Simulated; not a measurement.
# EuGaP2: one candidate of a structure search, part 2 of 3

Where does this trial cell of EuGaP2 go when cell and atoms are let free?

DFT PBE, scalar-relativistic, plane waves, PAW. The steps go on from the part before.

**3. A loose first relaxation**

File input.yaml:

```yaml
crystal:
  lattice:
    - [3.32186184, 0.0, 0.0]
    - [0.0, 3.32186184, 0.0]
    - [0.0, 0.0, 7.73418225]
  atoms:
    - { symbol: Eu, position: [0.5, 0.5, 0.5], spin: 7.0 }
    - { symbol: Ga, position: [0.0, 0.0, 0.5] }
    - { symbol: P, position: [0.0, 0.0, 0.24427833] }
    - { symbol: P, position: [0.0, 0.0, 0.75572167] }
basis:
  ecutwfc: 420
kpoints:
  mp_grid: { grid: [6, 6, 2] }
hamiltonian:
  xc: pbe
scf:
  occupations: { method: gaussian, width: 0.1 }
  lower_state_search: "off"
output:
  forces: true
  stress: true
  eigenvalues: true
  populations: true
magnetization:
  spin_polarized: true
relax:
  adjacent_minimum: "off"
  f_tol: 0.04
  max_steps: 70
  cell: { stress_tol: 0.4 }
```

Started as:

```sh
> dft run input.yaml --threads 1 --pin off --max-ram 2048MiB --backend cpu --events-out ev --progress --plain --runs-dir out
```

The log of the run:

```text
Warning: RAYON_NUM_THREADS=1 ignored (pool sized by the plan → 1); use --threads N
Eu: projections on atomic orbitals take those of the free atom [Kr 4d10] 4f7 5s2 5p6 5d0 6s2, of charge +0.00 (hamiltonian.pseudopotentials.projection_atoms); the dataset's partial waves leave at most 1.0e-3 of an orbital's norm unspanned inside its sphere
Engine: dft, aarch64-unknown-linux-gnu
Pseudopotentials: kind: paw
Pseudopotential: Eu, paw, valence charge 17, recommended cutoff 420 eV (normal), Eu.paw
Pseudopotential: Ga, paw, valence charge 13, recommended cutoff 420 eV (normal), Ga.paw
Pseudopotential: P, paw, valence charge 5, recommended cutoff 420 eV (normal), P.paw
Functional definition: PBE
  parameter kappa = 0.804
  parameter beta = 0.06672455060314922
  exchange = pbe_x(kappa = kappa, mu = beta*pi^2/3)
  correlation = pbe_c(beta = beta)
Crystal: 4 atoms, lattice volume = 85.345 Å³
Basis set: ecut = 420 eV, 1673 PW (Γ), exchange–correlation on 48×48×108 points (8 copies of the dense FFT grid, shifted against one another)
Bands: 29, of which v1, the nominal top of the filled ones, is band 20 counted from 1 (19 counted from 0)
Symmetry: 16 space group operations
Space group: P4/mmm (ITA 123), of the structure as read, at distance tolerance 4.4e-5 Å
Magnetic group: BNS 123.339 (UNI 999), of the structure as read, at distance tolerance 4.4e-5 Å
k-points: 20 of 72
Non-local potential: Eu, projectors of the file, l = 0: 3, l = 1: 2, l = 2: 2, l = 3: 3
Non-local potential: Ga, projectors of the file, l = 0: 2, l = 1: 2, l = 2: 3, l = 3: 1
Non-local potential: P, projectors of the file, l = 0: 2, l = 1: 2, l = 2: 2
PAW form: soft (Blöchl's): semilocal exchange-correlation on the pseudo side does not see the compensation charge
PAW one-centre angular grid: Eu, 590 points (default); XC on 64 Gauss nodes
PAW one-centre angular grid: Ga, 590 points (default); XC on 64 Gauss nodes
PAW one-centre angular grid: P, 110 points (default); XC on 64 Gauss nodes
Initial density: superposition of atomic densities (chi_scale 0.1, normalization cell)
Starting moments: Σ|m| = 7 μB on 1 of 4 sites
Initial wavefunctions: pseudopotential atomic-orbital guess
Functional: x = pbe(κ = 0.804, μ = 0.2195149727645171), c = pbe(β = 0.06672455060314922)
SCF iter   1: F=—  HF=-14054.435681 eV  |F-HF|=—  |Δ(HF+E_count)|=         —  Δρ=1.95e-1 (↑1.95e-1 ↓1.60e-1)  dr2=2.19e1  dr2_m=2.38e1  M=7.245 μB ∫|m|=7.343 μB  β_m=1.00  ethr=3.10e-3  ⟨swp⟩=7.2  Hψ=5818  notcnv=0
preconditioner: auto → none  [insulator: Δε(μ)=0.118 eV  Ē_g=12.332 eV  σ=0.100 eV  W_gap=0.51  n_scr=16 (ndim 8)  ℏωp=24.8 eV  f_vac=0.100  D(μ)=1.79/eV (n_scr^D=8)  ε∞_Penn≈5.0]
SCF iter   2: F=—  HF=-14060.817045 eV  |F-HF|=—  |Δ(HF+E_count)|=    6.38e0  Δρ=4.80e-1 (↑4.80e-1 ↓5.21e-2)  dr2=2.94e2  dr2_m=4.00e1  M=2.664 μB ∫|m|=2.679 μB  β_m=0.30  ethr=3.10e-3  ⟨swp⟩=5.2  Hψ=3629  notcnv=0  defer=105
preconditioner: auto → Kerker (q_TF=auto, 2.405 Å⁻¹)  [metal: Δε(μ)=0.029 eV  Ē_g=13.304 eV  σ=0.100 eV  W_gap=0.16  n_scr=16 (ndim 8)  ℏωp=24.8 eV  f_vac=0.123  D(μ)=4.65/eV (n_scr^D=54)]
spin=Collinear: Kerker preconditioning applied to the charge; magnetization (m = ρ↑ − ρ↓) channel mixes plain (no charge-response kernel on spin).
SCF iter   3: F=—  HF=-14050.487722 eV  |F-HF|=—  |Δ(HF+E_count)|=    1.03e1  Δρ=1.36e-1 (↑1.36e-1 ↓4.33e-2)  dr2=1.52e1  dr2_m=5.96e0  M=6.594 μB ∫|m|=6.916 μB  β_m=1.00  ethr=3.10e-3  ⟨swp⟩=4.7  Hψ=3457  notcnv=0  defer=90
SCF iter   4: F=—  HF=-14050.215661 eV  |F-HF|=—  |Δ(HF+E_count)|=   2.72e-1  Δρ=6.91e-2 (↑6.91e-2 ↓2.27e-2)  dr2=1.79e0  dr2_m=1.55e0  M=6.678 μB ∫|m|=7.201 μB  β_m=1.00  ethr=3.10e-3  ⟨swp⟩=3.9  Hψ=2517  notcnv=0  defer=83
SCF iter   5: F=—  HF=-14052.426235 eV  |F-HF|=—  |Δ(HF+E_count)|=    2.21e0  Δρ=2.50e-1 (↑2.50e-1 ↓1.80e-2)  dr2=5.34e1  dr2_m=1.18e1  M=4.415 μB ∫|m|=4.783 μB  β_m=0.30  ethr=3.10e-3  ⟨swp⟩=4.3  Hψ=3356  notcnv=0  defer=66
SCF iter   6: F=—  HF=-14052.029758 eV  |F-HF|=—  |Δ(HF+E_count)|=   3.96e-1  Δρ=5.08e-2 (↑5.08e-2 ↓2.38e-2)  dr2=8.06e-1  dr2_m=1.07e0  M=6.619 μB ∫|m|=7.113 μB  β_m=1.00  ethr=3.10e-3  ⟨swp⟩=4.0  Hψ=3066  notcnv=0  defer=51
SCF iter   7: F=—  HF=-14052.363283 eV  |F-HF|=—  |Δ(HF+E_count)|=   3.34e-1  Δρ=3.46e-2 (↑3.46e-2 ↓3.49e-3)  dr2=1.08e0  dr2_m=2.17e-1  M=6.695 μB ∫|m|=7.246 μB  β_m=1.00  ethr=2.01e-3  ⟨swp⟩=2.0  Hψ=1612  notcnv=0  defer=55
SCF iter   8: F=—  HF=-14053.035618 eV  |F-HF|=—  |Δ(HF+E_count)|=   6.72e-1  Δρ=1.18e-2 (↑1.18e-2 ↓3.45e-3)  dr2=2.06e-1  dr2_m=2.22e-2  M=6.595 μB ∫|m|=7.152 μB  β_m=0.30  ethr=2.01e-3  ⟨swp⟩=3.0  Hψ=1842  notcnv=0  defer=55
Mixer restart at iter 8: flushing history
spin-set hold released at iteration 8 (site moments contracting): the magnetisation degrees of freedom join the quasi-Newton model from the next iteration; the mixer history was flushed
SCF iter   9: F=—  HF=-14053.398109 eV  |F-HF|=—  |Δ(HF+E_count)|=   3.62e-1  Δρ=1.38e-2 (↑1.38e-2 ↓2.98e-3)  dr2=1.06e-1  dr2_m=5.12e-2  M=6.430 μB ∫|m|=6.978 μB  β_m=0.37  ethr=5.15e-4  ⟨swp⟩=2.8  Hψ=2460  notcnv=0  defer=74
SCF iter  10: F=—  HF=-14053.640816 eV  |F-HF|=—  |Δ(HF+E_count)|=   2.43e-1  Δρ=2.34e-2 (↑2.34e-2 ↓3.31e-3)  dr2=6.13e-1  dr2_m=8.79e-2  M=6.671 μB ∫|m|=7.233 μB  β_m=0.20  ethr=2.64e-4  ⟨swp⟩=2.8  Hψ=2063  notcnv=0  defer=74  recentre
SCF iter  11: F=—  HF=-14053.614130 eV  |F-HF|=—  |Δ(HF+E_count)|=   2.67e-2  Δρ=3.71e-3 (↑3.71e-3 ↓2.16e-3)  dr2=5.59e-3  dr2_m=6.28e-3  M=6.502 μB ∫|m|=7.057 μB  β_m=0.43  ethr=2.64e-4  ⟨swp⟩=3.0  Hψ=2037  notcnv=0  defer=73
SCF iter  12: F=—  HF=-14053.729600 eV  |F-HF|=—  |Δ(HF+E_count)|=   1.15e-1  Δρ=4.54e-3 (↑4.54e-3 ↓6.34e-4)  dr2=1.42e-2  dr2_m=4.71e-3  M=6.496 μB ∫|m|=7.051 μB  β_m=0.72  ethr=1.40e-5  ⟨swp⟩=2.4  Hψ=2306  notcnv=0  defer=65
SCF iter  13: F=—  HF=-14053.729607 eV  |F-HF|=—  |Δ(HF+E_count)|=   7.07e-6  Δρ=6.08e-4 (↑6.08e-4 ↓2.14e-4)  dr2=1.01e-3  dr2_m=6.68e-5  M=6.521 μB ∫|m|=7.078 μB  β_m=0.86  ethr=1.40e-5  ⟨swp⟩=2.2  Hψ=1614  notcnv=0  defer=64
SCF iter  14: F=—  HF=-14053.730046 eV  |F-HF|=—  |Δ(HF+E_count)|=   4.39e-4  Δρ=1.24e-3 (↑1.24e-3 ↓1.49e-4)  dr2=1.80e-3  dr2_m=3.03e-4  M=6.533 μB ∫|m|=7.091 μB  β_m=0.84  ethr=2.52e-6  ⟨swp⟩=2.8  Hψ=1915  notcnv=0  defer=64  recentre
SCF iter  15: F=—  HF=-14053.730097 eV  |F-HF|=—  |Δ(HF+E_count)|=   5.09e-5  Δρ=7.47e-4 (↑7.47e-4 ↓1.92e-4)  dr2=1.07e-3  dr2_m=9.58e-5  M=6.531 μB ∫|m|=7.088 μB  β_m=0.61  ethr=2.52e-6  ⟨swp⟩=2.0  Hψ=1325  notcnv=0  defer=63
SCF iter  16: F=—  HF=-14053.730117 eV  |F-HF|=—  |Δ(HF+E_count)|=   2.02e-5  Δρ=4.51e-4 (↑4.51e-4 ↓5.92e-5)  dr2=3.14e-4  dr2_m=3.52e-5  M=6.529 μB ∫|m|=7.086 μB  β_m=0.48  ethr=2.52e-6  ⟨swp⟩=2.5  Hψ=1521  notcnv=0  defer=63
SCF iter  17: F=—  HF=-14053.730123 eV  |F-HF|=—  |Δ(HF+E_count)|=   6.26e-6  Δρ=1.12e-4 (↑1.12e-4 ↓2.70e-5)  dr2=1.11e-5  dr2_m=2.66e-6  M=6.525 μB ∫|m|=7.082 μB  β_m=0.74  ethr=7.84e-7  ⟨swp⟩=1.9  Hψ=1273  notcnv=0  defer=63
SCF iter  18: F=—  HF=-14053.730126 eV  |F-HF|=—  |Δ(HF+E_count)|=   2.35e-6  Δρ=5.27e-5 (↑5.27e-5 ↓1.39e-5)  dr2=3.05e-6  dr2_m=5.07e-7  M=6.525 μB ∫|m|=7.082 μB  β_m=0.87  ethr=2.78e-8  ⟨swp⟩=2.1  Hψ=1480  notcnv=0  defer=64
SCF iter  19: F=—  HF=-14053.730126 eV  |F-HF|=—  |Δ(HF+E_count)|=   5.68e-7  Δρ=1.58e-5 (↑1.58e-5 ↓4.32e-6)  dr2=3.88e-7  dr2_m=4.13e-8  M=6.526 μB ∫|m|=7.082 μB  β_m=0.94  ethr=7.64e-9  ⟨swp⟩=2.2  Hψ=1604  notcnv=0  defer=64
SCF iter  20: F=-14053.730126 eV  HF=-14053.730126 eV  |F-HF|=1.06e-8  |Δ(HF+E_count)|=   7.80e-8  Δρ=2.30e-6 (↑2.30e-6 ↓1.52e-6)  dr2=2.01e-8  dr2_m=4.09e-10  M=6.526 μB ∫|m|=7.082 μB  ethr=2.50e-10  ⟨swp⟩=10.6  Hψ=6162  notcnv=0
SCF 1 converged in 20 iterations: F = -14053.730126 eV  dr2 = 2.01e-8
relax step   1: F+E_penalty+E_count = -14053.73012624 eV  Δ(F+E_penalty+E_count) = +0.000e0 eV  max|allowed force component| = 4.538e0 eV/Å  Δτ_max = 0.0000 Å  P = +44.047 GPa  Ω = 85.345 Å³  (20 SCF iters, dr2 threshold 1.00e-7 eV, accepted)
[... from here on, the SCF cycles and remarks between the steps are left out ...]
relax step   2: F+E_penalty+E_count = -14056.45051322 eV  Δ(F+E_penalty+E_count) = -2.720e0 eV  max|allowed force component| = 1.027e0 eV/Å  Δτ_max = 0.0865 Å  P = +22.505 GPa  Ω = 95.549 Å³  energy of the carried Pulay correction = -2.987e-3 eV  (14 SCF iters, dr2 threshold 4.00e-7 eV, accepted)
relax step   3: F+E_penalty+E_count = -14057.84957075 eV  Δ(F+E_penalty+E_count) = -1.399e0 eV  max|allowed force component| = 6.602e-2 eV/Å  Δτ_max = 0.0157 Å  P = +12.822 GPa  Ω = 105.530 Å³  energy of the carried Pulay correction = -5.602e-3 eV  (14 SCF iters, dr2 threshold 4.00e-7 eV, accepted)
relax step   4: F+E_penalty+E_count = -14058.70953959 eV  Δ(F+E_penalty+E_count) = -8.600e-1 eV  max|allowed force component| = 1.880e-1 eV/Å  Δτ_max = 0.0059 Å  P = +7.069 GPa  Ω = 115.361 Å³  energy of the carried Pulay correction = -7.927e-3 eV  (11 SCF iters, dr2 threshold 4.00e-7 eV, accepted)
relax step   5: F+E_penalty+E_count = -14059.18365811 eV  Δ(F+E_penalty+E_count) = -4.741e-1 eV  max|allowed force component| = 6.507e-2 eV/Å  Δτ_max = 0.0190 Å  P = +2.818 GPa  Ω = 125.676 Å³  energy of the carried Pulay correction = -1.014e-2 eV  (14 SCF iters, dr2 threshold 4.00e-7 eV, accepted)
relax step   6: F+E_penalty+E_count = -14059.27259778 eV  Δ(F+E_penalty+E_count) = -8.894e-2 eV  max|allowed force component| = 1.064e-1 eV/Å  Δτ_max = 0.0027 Å  P = -0.197 GPa  Ω = 132.690 Å³  energy of the carried Pulay correction = -1.153e-2 eV  (13 SCF iters, dr2 threshold 4.00e-7 eV, accepted)
relax step   7: F+E_penalty+E_count = -14059.27489681 eV  Δ(F+E_penalty+E_count) = -2.299e-3 eV  max|allowed force component| = 1.554e-2 eV/Å  Δτ_max = 0.0190 Å  P = +0.057 GPa  Ω = 131.117 Å³  energy of the carried Pulay correction = -1.122e-2 eV  (10 SCF iters, dr2 threshold 4.00e-7 eV, accepted)
relax step   8: F+E_penalty+E_count = -14059.57218550 eV  Δ(F+E_penalty+E_count) = -2.973e-1 eV  max|allowed force component| = 3.894e-3 eV/Å  Δτ_max = 0.0000 Å  P = +3.222 GPa  Ω = 131.117 Å³  stress off target by 4.31e0 GPa  SCF on the basis re-selected at this cell (its energy is not comparable with the rows above)  (11 SCF iters)
relax step   9: F+E_penalty+E_count = -14059.70946482 eV  Δ(F+E_penalty+E_count) = -1.373e-1 eV  max|allowed force component| = 1.347e-1 eV/Å  Δτ_max = 0.0336 Å  P = +1.964 GPa  Ω = 139.420 Å³  energy of the carried Pulay correction = -2.127e-3 eV  (13 SCF iters, dr2 threshold 4.00e-7 eV, accepted)
relax step  10: F+E_penalty+E_count = -14059.77798597 eV  Δ(F+E_penalty+E_count) = -6.852e-2 eV  max|allowed force component| = 4.019e-1 eV/Å  Δτ_max = 0.0614 Å  P = -0.408 GPa  Ω = 155.666 Å³  energy of the carried Pulay correction = -8.704e-3 eV  (17 SCF iters, dr2 threshold 4.00e-7 eV, accepted)
relax step  11: F+E_penalty+E_count = -14059.78743705 eV  Δ(F+E_penalty+E_count) = -9.451e-3 eV  max|allowed force component| = 6.211e-2 eV/Å  Δτ_max = 0.0452 Å  P = +0.045 GPa  Ω = 158.651 Å³  energy of the carried Pulay correction = -9.979e-3 eV  (12 SCF iters, dr2 threshold 4.00e-7 eV, accepted)
relax step  12: F+E_penalty+E_count = -14059.78801011 eV  Δ(F+E_penalty+E_count) = -5.731e-4 eV  max|allowed force component| = 7.980e-3 eV/Å  Δτ_max = 0.0036 Å  P = +0.006 GPa  Ω = 158.802 Å³  energy of the carried Pulay correction = -1.005e-2 eV  (7 SCF iters, dr2 threshold 2.41e-7 eV, accepted)
relax step  13: F+E_penalty+E_count = -14059.79747787 eV  Δ(F+E_penalty+E_count) = -9.468e-3 eV  max|allowed force component| = 8.046e-3 eV/Å  Δτ_max = 0.0000 Å  P = +0.041 GPa  Ω = 158.802 Å³  stress off target by 1.59e-1 GPa  SCF on the basis re-selected at this cell (its energy is not comparable with the rows above)  (10 SCF iters)
basis re-selected at this cell: Δ(F+E_penalty+E_count) = -9.468e-3 eV, ΔP = +0.035 GPa vs the last step (what re-selecting the basis moved, of the pressure what is left beyond the Pulay correction that the steps carried, after the strain that the cell walked since its last selection, with what the two solves' SCF thresholds leave and, on support functions, any second-order correction that the steps lacked; it is no measure of the basis error at this ecutwfc). The dense FFT grid was sized anew with the basis: this SCF ran on 30×30×60 points, the steps before it on 30×30×54, so part of this shift can come from that change (see relax.cell in the input reference). This SCF's stress stands 1.59e-1 GPa from its target on what of the cell is left free (relax.cell.stress_tol is 4.00e-1 GPa) and its largest allowed force component is 8.05e-3 eV/Å (relax.f_tol is 4.00e-2 eV/Å): within both
SCF converged after 10 iterations
Magnetization: 6.5535 μB (23.2768 up, 16.7232 down)
Absolute magnetization: 7.3767 μB (∫|ρ↑−ρ↓|, with the PAW one-centre terms)
Spin contamination: 0.3036 ħ² per cell (⟨S²⟩ above its minimum at these occupations)
Per-site moments (μB) at R_I (Å): [(6.755564264032746, 1.2594082882920963), (0.004625923076272171, 0.8757301206433387), (-0.07840035700970482, 0.8757301206433387), (-0.0784003570097051, 0.8757301206433392)]
Free energy (F): -14059.797478 eV
Harris-Foulkes:  -14059.797478 eV  (|F-HF|=1.42e-9)
Internal energy: -14059.782686 eV  (E = F + TS)
E sigma→0 (E₀):  -14059.790082 eV
Entropy (-TS):   -0.014792 eV (-3.698 meV/atom)
Fermi energy:    2.832684 eV
--- Per-component energies (eV) ---
  E_band       = -288.457001
  E_kinetic    = 599.966820
  E_local      = -7567.630814  (includes V_loc(G=0)·N_el)
  E_nonlocal   = 961.360156
  E_hartree    = 3366.698055
  E_xc         = -366.282112
  E_vxc        = -377.919706  (∫ρ·V_xc dr)
  E_paw        = -9509.218945  (= ΣΔE_a)
  E_vpaw       = -637.631157  (= ΣTr[D̂ρ^β])
  E_aug_tail   = -0.000101  (compensation charges beyond the density's cutoff)
  E_ewald      = -1544.675746
  E_smearing   = -0.014792  (= −TS)
  E_closure    = -0.000000  (closes the sum)
  Σ components = -14059.797478   (vs F -14059.797478, Δ=0.00e0)
--- Forces (eV/Å), atoms counted from 1 ---
  atom   1  Eu     0.00000000     0.00000000     0.00000000
  atom   2  Ga     0.00000000     0.00000000     0.00000000
  atom   3  P      0.00000000     0.00000000    -0.00804581
  atom   4  P      0.00000000     0.00000000     0.00804581
  max |Σ_I F_I| component: 3.70e-32 eV/Å
--- Stress (GPa, compression-positive) ---
       -0.017736       0.000000       0.000000
        0.000000      -0.017736       0.000000
        0.000000       0.000000       0.158580
  P = ⅓ Tr σ = 0.0410 GPa (0.410 kbar)
--- Band table (eV; the first three rows and the last of 40) ---
  k-point 0 ↑: bands = ["-38.6210", "-17.3471", "-17.3471", "-17.3265", "-11.9970", "-11.6704", "-11.6458", "-11.6131", "-11.6131", "-7.2634", "-6.3416", "-2.1350", "1.3536", "1.8820", "1.8820", "2.4749", "2.5168", "2.5168", "2.5689", "2.5971", "2.8033", "2.8033", "2.9693", "2.9693", "3.4448", "4.3793", "5.2471", "5.8802", "6.9657"]
[... 3 lines left out ...]
--- Relaxed structure (11 steps of the walk, 11 accepted, 2 SCFs on fresh bases) ---
  F+E_penalty+E_count = -14059.79747787 eV   max|allowed force component| = 8.046e-3 eV/Å   (the final SCF, on the basis selected at the relaxed cell)
  cell:  # Å, volume = 158.8022 Å³
    - [4.317750986346103, 4.322979509638447e-33, 0.0]
    - [3.160497624693655e-33, 4.317750986346103, 0.0]
    - [0.0, 0.0, 8.518070046026374]
  atoms:
    - { symbol: Eu, position: [0.5, 0.5, 0.5] }
    - { symbol: Ga, position: [4.1515572856717836e-35, 6.645605678905224e-36, 0.5] }
    - { symbol: P, position: [-2.8068660407388843e-35, 1.8047171971467863e-36, 0.25076723962361924] }
    - { symbol: P, position: [-2.291636974259331e-35, 6.157270437324329e-37, 0.749232760376381] }
--- Löwdin populations: 4 sites ---
  site symbol       q [e]    m [muB]
     0     Eu     16.3003     6.9302
     1     Ga     13.3541     0.0538
     2      P      5.0948    -0.2176
     3      P      5.0948    -0.2176
  spilling = 0.003902 (of n_electrons = 40.000000)
```

Run time: 2.8 min. Hardware: 1 thread of Arm Neoverse V1, shared host; peak memory 0.52 GiB.

Relaxation path:

| step | E - E(step 1) (eV/cell) | largest force component (eV/Å) | pressure (GPa) | volume (Å³) |
| --- | --- | --- | --- | --- |
| 1 | 0.0000 | 4.5384 | 44.05 | 85.34 |
| 2 | -2.7204 | 1.0273 | 22.51 | 95.55 |
| 3 | -4.1194 | 0.0660 | 12.82 | 105.53 |
| 4 | -4.9794 | 0.1880 | 7.07 | 115.36 |
| 5 | -5.4535 | 0.0651 | 2.82 | 125.68 |
| 6 | -5.5425 | 0.1064 | -0.20 | 132.69 |
| 7 | -5.5448 | 0.0155 | 0.06 | 131.12 |
| 8 | -5.8421 | 0.0039 | 3.22 | 131.12 |
| 9 | -5.9793 | 0.1347 | 1.96 | 139.42 |
| 10 | -6.0479 | 0.4019 | -0.41 | 155.67 |
| 11 | -6.0573 | 0.0621 | 0.05 | 158.65 |
| 12 | -6.0579 | 0.0080 | 0.01 | 158.80 |
| 13 | -6.0674 | 0.0080 | 0.04 | 158.80 |

Step 1 is the start. Steps 8, 13 each repeat the geometry before them on a plane-wave basis chosen anew, so the energy can jump there without any move.

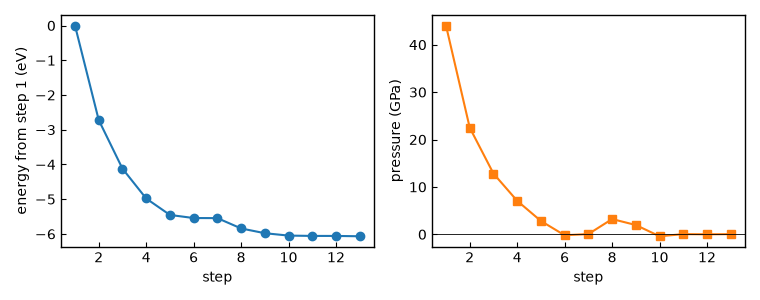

Energy and pressure along the relaxation.

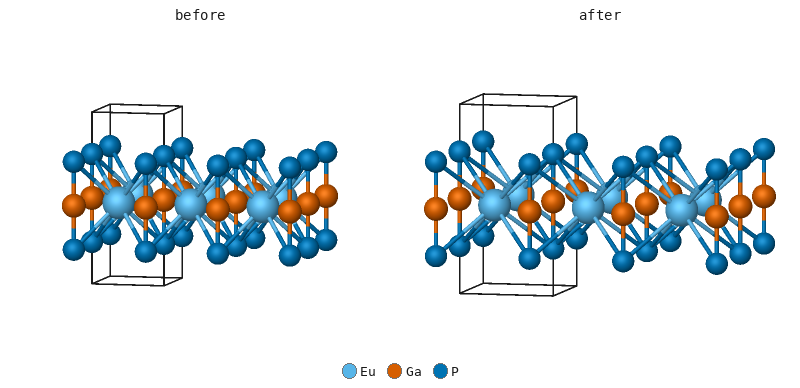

Before and after, at one scale.

|  | before | after | change |
| --- | --- | --- | --- |
| a (Å) | 3.322 | 4.318 | +30.0 % |
| b (Å) | 3.322 | 4.318 | +30.0 % |
| c (Å) | 7.734 | 8.518 | +10.1 % |
| volume (Å³/atom) | 21.34 | 39.70 | +86.1 % |
| shortest distance (Å) | 1.978 | 2.123 | +7.3 % |
| space group (0.01 Å) | P4/mmm | P4/mmm | same |

The end holds layers, chains or molecules that no bond joins, and this functional has no dispersion term, so the space between them comes out too large.

The run keeps the 16 symmetry operations of the start, so it could not have lowered the symmetry.

Per atom:

| atom | moment in the atom's sphere (μB) | Löwdin electrons |
| --- | --- | --- |
| Eu1 | 6.76 | 16.30 |
| Ga2 | 0.00 | 13.35 |
| P3 | -0.08 | 5.09 |
| P4 | -0.08 | 5.09 |

The Löwdin counts miss 0.16 of the 40 electrons, which the atomic orbitals do not span, so they are no charges.

(Continued in part 3 of 3.)
